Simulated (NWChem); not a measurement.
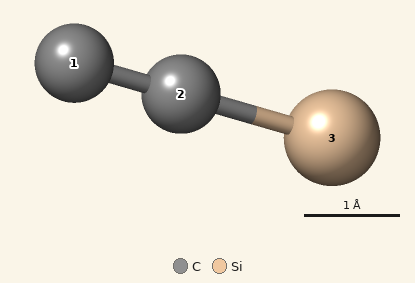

The input geometry (ball-and-stick view, seen at a tilt; atoms are numbered from 1 in the order of the input). Bond lengths as drawn: C–C 1.26 Å and C–Si 1.78 Å.

## Excited-state calculation, with input and output: C2Si (part 1 of 4)

- system: C2Si (Silicon dicarbide)
- method: TDA (B3LYP)/jorge-DZP-DKH, RKS, dispersion D3(BJ), ZORA (NWChem 7.3.0)

The run did not end well. The geometry comes from this level: GFN2-xTB.

The input
```
start c2si
memory stack 880 mb heap 220 mb global 1100 mb
charge 0

geometry noautosym nocenter noautoz
C     -1.111830     0.737510    -0.522770
C     -0.135170     0.089220    -0.063600
Si     1.247000    -0.826740     0.586370
end

basis spherical bse
* library jorge-DZP-DKH
end

basis "cd basis" spherical
* library "weigend coulomb fitting"
end

relativistic
zora on
end

dft
xc b3lyp
disp vdw 4
grid xfine
mulliken
end

tddft
cis
nroots 4
notriplet
freeze core 8
end

task tddft energy
```

Machine: 1 thread of Intel Xeon @ 2.50GHz (Skylake/Cascade Lake), 64 GiB of memory available, shared host.

Run as:
```bash
nwchem c2si.nw > c2si.out
```

What the program printed
```
Northwest Computational Chemistry Package (NWChem) 7.3.0
             --------------------------------------------------------

           Job information
           ---------------

    nwchem branch   = 7.3.0
    use scalapack   = T
    input           = c2si.nw
    prefix          = c2si.
    data base       = ./c2si.db
    status          = startup
    nproc           =        1

           Memory information
           ------------------

    heap     =     28835836 doubles =      220.0 Mbytes
    stack    =    115343361 doubles =      880.0 Mbytes
    global   =    144179200 doubles =     1100.0 Mbytes (distinct from heap & stack)
    total    =    288358397 doubles =     2200.0 Mbytes
    verify   = yes
    hardfail = no

           Directory information
           ---------------------

  0 permanent = .
  0 scratch   = .

                                NWChem Input Module
                                -------------------

 Scaling coordinates for geometry "geometry" by  1.889725989
 (inverse scale =  0.529177249)

                             Geometry "geometry" -> ""
                             -------------------------

 Output coordinates in angstroms (scale by  1.889725989 to convert to a.u.)

  No.       Tag          Charge          X              Y              Z
 ---- ---------------- ---------- -------------- -------------- --------------
    1 C                    6.0000    -1.11183000     0.73751000    -0.52277000
    2 C                    6.0000    -0.13517000     0.08922000    -0.06360000
    3 Si                  14.0000     1.24700000    -0.82674000     0.58637000

      Atomic Mass
      -----------

      C                 12.000000
      Si                27.976930

 Effective nuclear repulsion energy (a.u.)      54.7130660263

            Nuclear Dipole moment (a.u.)
            ----------------------------
        X                 Y               Z
 ---------------- ---------------- ----------------
    18.8519064621   -12.4986098939     8.8646290234

            XYZ format geometry
            -------------------
     3
 geometry
 C                    -1.11183000     0.73751000    -0.52277000
 C                    -0.13517000     0.08922000    -0.06360000
 Si                    1.24700000    -0.82674000     0.58637000

 ==============================================================================
                                internuclear distances
 ------------------------------------------------------------------------------
       center one      |      center two      | atomic units |  angstroms
 ------------------------------------------------------------------------------
    2 C                |   1 C                |     2.37909  |     1.25896
    3 Si               |   2 C                |     3.36554  |     1.78097
 ------------------------------------------------------------------------------
                         number of included internuclear distances:          2
 ==============================================================================

 ==============================================================================
                                 internuclear angles
 ------------------------------------------------------------------------------
        center 1       |       center 2       |       center 3       |  degrees
 ------------------------------------------------------------------------------
    1 C                |   2 C                |   3 Si               |   179.96
 ------------------------------------------------------------------------------
                            number of included internuclear angles:          1
 ==============================================================================

 Summary of "ao basis" -> "" (spherical)
 ------------------------------------------------------------------------------
       Tag                 Description            Shells   Functions and Types
 ---------------- ------------------------------  ------  ---------------------
 *                       jorge-DZP-DKH                on all atoms

 Summary of "cd basis" -> "" (spherical)
 ------------------------------------------------------------------------------
       Tag                 Description            Shells   Functions and Types
 ---------------- ------------------------------  ------  ---------------------
 *                  weigend coulomb fitting           on all atoms

                                 NWChem DFT Module
                                 -----------------

                      Basis "ao basis" -> "ao basis" (spherical)
                      -----
  [basis functions not shown]

 Summary of "ao basis" -> "ao basis" (spherical)
 ------------------------------------------------------------------------------
       Tag                 Description            Shells   Functions and Types
 ---------------- ------------------------------  ------  ---------------------
 C                       jorge-DZP-DKH               7       15   4s2p1d
 Si                      jorge-DZP-DKH              12       24   7s4p1d

                      Basis "cd basis" -> "cd basis" (spherical)
                      -----
  [basis functions not shown]

 Summary of "cd basis" -> "cd basis" (spherical)
 ------------------------------------------------------------------------------
       Tag                 Description            Shells   Functions and Types
 ---------------- ------------------------------  ------  ---------------------
 C                  weigend coulomb fitting         15       49   6s4p3d1f1g
 Si                 weigend coulomb fitting         17       51   8s4p3d1f1g

 Summary of "ao basis" -> "ao basis" (spherical)
 ------------------------------------------------------------------------------
       Tag                 Description            Shells   Functions and Types
 ---------------- ------------------------------  ------  ---------------------
 C                       jorge-DZP-DKH               7       15   4s2p1d
 Si                      jorge-DZP-DKH              12       24   7s4p1d

  Caching 1-el integrals

            General Information
            -------------------
          SCF calculation type: DFT
          Wavefunction type:  closed shell.
          No. of atoms     :     3
          No. of electrons :    26
           Alpha electrons :    13
            Beta electrons :    13
          Charge           :     0
          Spin multiplicity:     1
          Use of symmetry is: off; symmetry adaption is: off
          Maximum number of iterations:  50
          AO basis - number of functions:    54
                     number of shells:    26
          A Charge density fitting basis will be used.
          CD basis - number of functions:   149
                     number of shells:    47
          Convergence on energy requested:  1.00D-06
          Convergence on density requested:  1.00D-05
          Convergence on gradient requested:  5.00D-04

              XC Information
              --------------
                         B3LYP Method XC Potential
                     Hartree-Fock (Exact) Exchange  0.200
                        Slater Exchange Functional  0.800 local
                    Becke 1988 Exchange Functional  0.720 non-local
              Lee-Yang-Parr Correlation Functional  0.810
                  VWN I RPA Correlation Functional  0.190 local

             Grid Information
             ----------------
          Grid used for XC integration:  xfine
          Radial quadrature: Mura-Knowles
          Angular quadrature: Lebedev.
          Tag              B.-S. Rad. Rad. Pts. Rad. Cut. Ang. Pts.
          ---              ---------- --------- --------- ---------
          C                   0.70      100          11.0      1454
          Si                  1.10      125          10.0      1454
          Grid pruning is: on
          Number of quadrature shells:   325
          Spatial weights used:  Erf1

          Convergence Information
          -----------------------
          Convergence aids based upon iterative change in
          total energy or number of iterations.
          Levelshifting, if invoked, occurs when the
          HOMO/LUMO gap drops below (HL_TOL):  1.00D-02
          DIIS, if invoked, will attempt to extrapolate
          using up to (NFOCK): 10 stored Fock matrices.

                    Damping( 0%)  Levelshifting(0.5)       DIIS
                  --------------- ------------------- ---------------
          dE  on:    start            ASAP                start
          dE off:    2 iters         50 iters            50 iters

      Screening Tolerance Information
      -------------------------------
          Density screening/tol_rho:  1.00D-10
          AO Gaussian exp screening on grid/accAOfunc:  14
          CD Gaussian exp screening on grid/accCDfunc:  20
          XC Gaussian exp screening on grid/accXCfunc:  20
          Schwarz screening/accCoul:  1.00D-08

 dft: using ZORA
      Dispersion Parameters
      ---------------------

           DFT-D3BJ Model
          s6 scale factor  :        1.000000000000
          s8 scale factor  :        1.988900000000
          a1 parameter     :        0.398100000000
          a2 parameter     :        4.421100000000
              vdW contrib  :       -0.004776508946

      Superposition of Atomic Density Guess
      -------------------------------------

 Sum of atomic energies:        -364.08879491
          Performing ZORA calculations
          ----------------------------

 Read atomic ZORA corrections from ./c2si.zora_sf

 dft_zora_read: failed to open./c2si.zora_sf
       Generating atomic ZORA corrections
       ----------------------------------

 In dft_scf:: zora:Knucl= F

 Grid_pts file          = ./c2si.gridpts.0
 Record size in doubles =  12289        No. of grid_pts per rec  =   3070
 Max. records in memory =    171        Max. recs in file   = *********

 Wrote atomic ZORA corrections to ./c2si.zora_sf

      Superposition of Atomic Density Guess
      -------------------------------------

 Sum of atomic energies:        -364.08879491

      Non-variational initial energy
      ------------------------------

 Total energy =    -364.700846
 1-e energy   =    -609.784139
 2-e energy   =     190.370227
 HOMO         =      -0.265665
 LUMO         =      -0.085492

   Time after variat. SCF:      3.2

      3 Center 2 Electron Integral Information
      ----------------------------------------
          Maximum number of 3-center 2e- integrals is:          434484.
            This is reduced with Schwarz screening to:          319456.
            Incore requires a per proc buffer size of:          286677.
          Minimum dble words available (all nodes) is:       108503436
                   This is reduced (for later use) to:       107997853
                      proc 0 Suggested buffer size is:          286677
                         Max Suggested buffer size is:          286677
                              no. integral batches is:            1000

           0.287 MW buffer allocated for incore 3-center
          2e- integral storage on stack.

     ---------------------------------------------
      Total Density - Mulliken Population Analysis
     ---------------------------------------------

    Atom       Charge   Shell Charges
 -----------   ------   -------------------------------------------------------
    1 C    6     6.42   0.93  1.04  0.86  0.90  1.96  0.66  0.05
    2 C    6     6.60   0.93  1.05  0.83  0.63  2.48  0.66  0.02
    3 Si  14    12.98   0.38  0.83  0.68  0.14  1.96  1.09  0.81  5.31  0.70  0.58  0.43  0.08
   Time prior to 1st pass:      3.3
 Grid integrated density:      26.000000605887
 Requested integration accuracy:   0.10E-07

           Memory utilization after 1st SCF pass:
           Heap Space remaining (MW):        0.00                 563
          Stack Space remaining (MW):      115.05           115049340
```

Run time: the NWChem run behind this (3 atoms in its input) lasted 43 s of wall time on one thread of Intel Xeon Platinum 8259CL (Skylake/Cascade Lake). The machine was shared with other jobs, which can slow a run.
